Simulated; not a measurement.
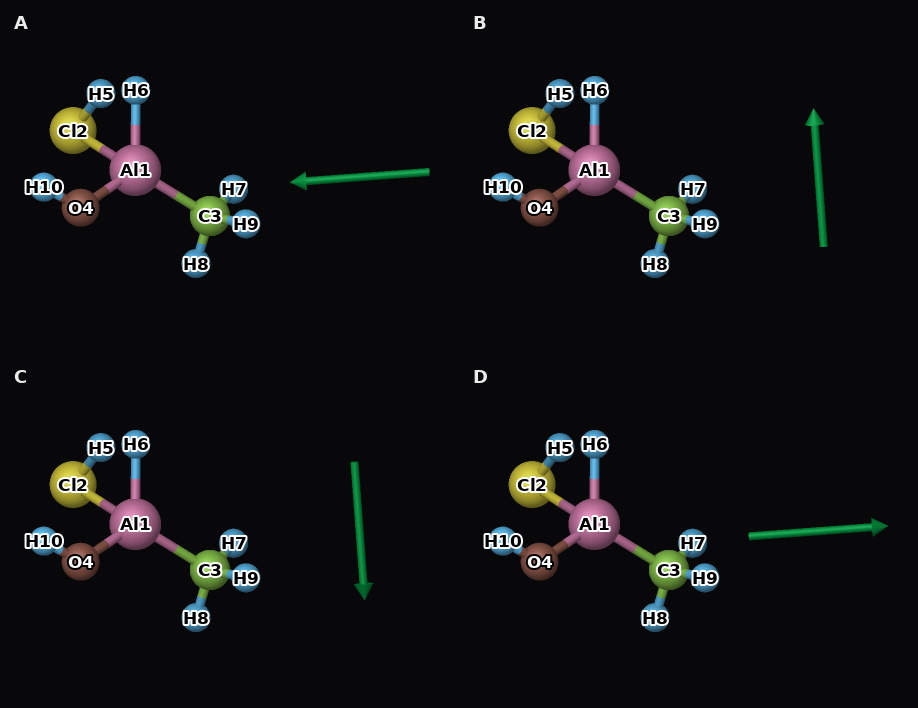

The same molecule four times, each with an arrow. Computed geometry: PBE0-D4/def2-TZVP saddle-point search. Level of theory: RKS PBE0-D4/def2-TZVP.

Which arrow points along the dipole moment, from the negative to the positive end?

B. The dipole moment is 1.15 D; it points from the side of H8 to the side of H6 (the outermost atoms at the two ends).

Time and hardware: the PBE0-D4/def2-TZVP vibrational analysis behind this (10 atoms in its input) took 96 s of wall time on 4 threads of Arm Neoverse V1. The host was shared, and the program was a development build.
